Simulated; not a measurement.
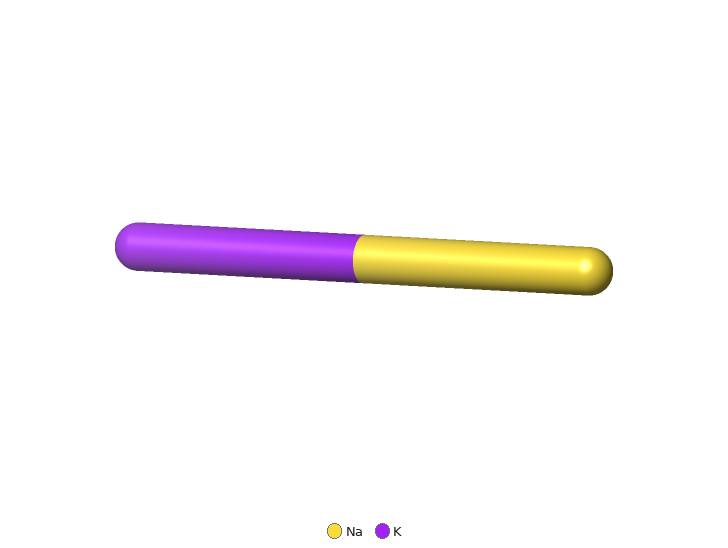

The structure as it stands in the input.

Input file:

```yaml
crystal:
  periodic: [false, false, false]
  atoms:
    - {symbol: Na, position_ang: [0.000000, -0.000000, -0.251314]}
    - {symbol: K, position_ang: [-0.000000, 0.000000, 3.298904]}
basis:
  gaussian: {orbitals: "6-31G*"}
magnetization: {spin_polarized: true, initial_magnetization: 0}
hamiltonian: {xc: {name: BLYP}}
md: {timestep: 1 fs, n_steps: 20, ensemble: nvt_langevin, temperature: 1000, initial_velocities: maxwell_boltzmann, friction: 0.01, seed: 53}
```

Command:

```sh
dft run in.yaml --threads 2 --pin off --events-out ev --progress --plain --max-ram 32768MiB --backend cpu
```

What the program printed (its end):

```
mean field -20739.51576061 eV, -762.1631464538 hartree, gradient 2.1e-5 eV, S^2 0.000000; 3 other end points of the search recorded, 0 dependent functions left out
the calculation of the forces begins
reference -20739.51599327 eV, -762.1631550040 hartree; 15, 15 occupied and 39, 39 virtual orbitals, 586 factors
md step    20: t =    20.00 fs  T =   582.4 K  F+E_penalty+E_count = -20739.51576061 eV  E_kin = 0.150568 eV  (88 SCF iters)
Total energy: -20739.51599327 eV, -762.1631550040 hartree
Atom 0 at     0.089486     0.084297    -0.144636 Å, force     0.001785     0.003903    -0.071713 eV/Å
Atom 1 at     0.004516    -0.101498     3.268710 Å, force    -0.001785    -0.003903     0.071713 eV/Å
Dipole moment:    -0.012456    -0.027236     0.500376 e Å
```

The run converged.

The run behind this (2 atoms in its input) took 28 s (wall time) on 2 threads of AMD EPYC 7R13. The host was shared, so the time is rough. The program was a development build.
